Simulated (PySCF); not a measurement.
# FCI/STO-6G run of [B2H4]− (SMILES B[BH2-])

What is the energy change on altering one bond length of [B2H4]− at FCI/STO-6G? Input form: a Python script.

The results are computed with PySCF 2.14.0.

8 further runs of the same task are left out: 8 set aside as unsound or not needed.

**1. The molecule**

[B2H4]−: 6 atoms, total charge -1, spin state doublet. SMILES: `B[BH2-]`. Geometry: relaxed at GFN2-xTB.

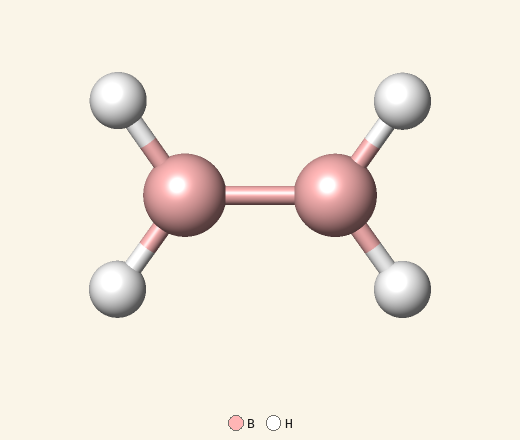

The structure, seen from a chosen angle (boron pink, hydrogen white).

**2. A single-point energy at FCI/STO-6G**

File calc.py:

```python
from pyscf import gto, scf, mcscf

molecule = gto.Mole()
molecule.atom = '''
B     -0.324183    -1.457735    -0.047810
B      0.319968     1.462081     0.051646
H     -1.096873    -2.719032     1.740457
H     -0.132111    -2.806980    -1.928806
H      1.087915     2.712645    -1.748734
H      0.145301     2.809021     1.933247
'''
molecule.max_memory = 1860
molecule.basis = 'sto-6g'
molecule.charge = -1
molecule.spin = 1
molecule.unit = 'bohr'
molecule.verbose = 3
molecule.build()

myscf = scf.ROHF(molecule)
myscf.conv_tol = 1e-10
myscf.kernel()
if not myscf.converged:
    myscf = myscf.newton().run(myscf.mo_coeff, myscf.mo_occ)

cas = mcscf.CASCI(myscf, myscf.mo_coeff.shape[-1] - 2, (molecule.nelec[0] - 2, molecule.nelec[1] - 2))  # full CI above the frozen core
cas.fix_spin_(ss=0.75)
cas.kernel()
e_final = cas.e_tot
print('E = %.10f Eh' % e_final)
```

Run with:

```sh
$ OMP_NUM_THREADS=1 python calc.py
```

Output:

```text
converged SCF energy = -51.3740325705658
CASCI E = -51.4799745176468  E(CI) = -19.4398067837617  S^2 = 0.7500000
E = -51.4799745176 Eh
```

Run time: 8.1 s. Hardware: 1 thread of Intel Xeon Platinum 8259CL at 2.50GHz (Skylake/Cascade Lake), shared host; peak memory 0.26 GiB.

**3. The distorted shape, same level**

File input.xyz:

```xyz
6
B2H4
B     -0.191876    -0.628614     0.173759
B      0.148994     0.916486     0.226389
H     -0.600766    -1.296064     1.120069
H     -0.069910    -1.485390    -1.020680
H      0.555374     1.578256    -0.726331
H      0.056564     1.629256     1.222089
```

File job.py:

```python
from pyscf import gto, mcscf

system = gto.M(
    atom='input.xyz',
    charge=-1,
    verbose=4,
    spin=1,
    max_memory=1860,
    basis='sto-6g',
)

mf = system.ROHF()
mf.conv_tol = 1e-10
mf.kernel()
if not mf.converged:
    mf = mf.newton().run(mf.mo_coeff, mf.mo_occ)

cas = mcscf.CASCI(mf, mf.mo_coeff.shape[-1] - 2, (system.nelec[0] - 2, system.nelec[1] - 2))  # full CI above the frozen core
cas.fix_spin_(ss=0.75)
cas.kernel()
energy = cas.e_tot
print('E = %.10f Eh' % energy)
```

Run with:

```sh
$ OMP_NUM_THREADS=1 python job.py
```

Output:

```text
PySCF version 2.14.0

[... 60 lines left out ...]
converged SCF energy = -51.3389964566298
[... 1 line left out ...]
******** <class 'pyscf.mcscf.casci.CASCI'> ********
CAS (6e+5e, 12o), ncore = 2, nvir = 0
natorb = False
canonicalization = True
sorting_mo_energy = False
******** <class 'pyscf.fci.addons.SpinPenaltyFCISolver'> ********
max. cycles = 200
conv_tol = 1e-08
davidson only = True
linear dependence = 1e-12
level shift = 0.001
max iter space = 12
nroots = 1
pspace_size = 400
spin = None
Density matrix diagonal elements [1.97881147 1.97407925 1.97251509 1.97150515 1.96175807 0.98631973
 0.02076943 0.04399065 0.02805952 0.0246656  0.01857497 0.01895108]
CASCI converged
CASCI E = -51.4537277691400  E(CI) = -19.1067404490714  S^2 = 0.7500000
E = -51.4537277691 Eh
```

It took 8.1 s on 1 thread of Intel Xeon Platinum 8259CL at 2.50GHz (Skylake/Cascade Lake), shared host; peak memory 0.25 GiB.

**4. What came out**

At FCI/STO-6G, 2 core orbitals frozen:

```
                                                         quantity         value
                                        first shape: total energy  -51.47997 Eh
         first shape: correlation energy (2 core orbitals frozen)    -105.9 mEh
                                    distorted shape: total energy  -51.45373 Eh
     distorted shape: correlation energy (2 core orbitals frozen)    -114.7 mEh
energy change with the B1–H4 bond stretched from 1.229 to 1.475 Å      0.714 eV
```

What this shows: With the B1–H4 bond stretched from 1.229 to 1.475 Å the energy rises by 0.71 eV (68.9 kJ/mol). The first shape isn't relaxed at this level, so the change isn't measured from a minimum. The minimal basis adds a large error of its own. Mulliken charges (first shape) of the mean-field density run from -0.21 on H4 to -0.08 on B1. The HOMO (first shape) lies at positive energy, 8.14 eV: the electron is unbound at this level or held by a compact basis; values depend on the basis. The HOMO (distorted shape) lies at positive energy, 7.90 eV: the electron is unbound at this level or held by a compact basis; values depend on the basis.
